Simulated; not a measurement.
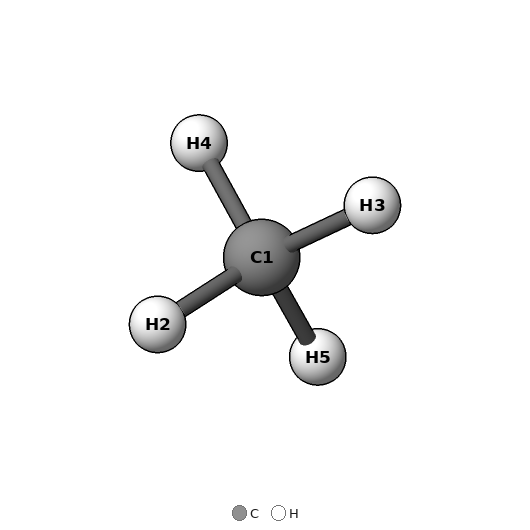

Sticks follow a distance rule. Harmonic vibrations computed with RKS PBE0-D4/def2-TZVP at a stationary point of the same level.

Is this a minimum or a saddle point?

Answer. A minimum: no imaginary frequency, and the lowest mode lies at 1326 cm⁻¹.

List the wavenumbers.

Answer. 9 modes: 1326, 1326, 1326, 1551, 1551, 3047, 3168, 3168, 3168 cm⁻¹.

Time and hardware: the PBE0-D4/def2-TZVP vibrational analysis behind this (5 atoms in its input) took 3.6 s (wall time) on 4 threads (processor not recorded). The program was a development build.
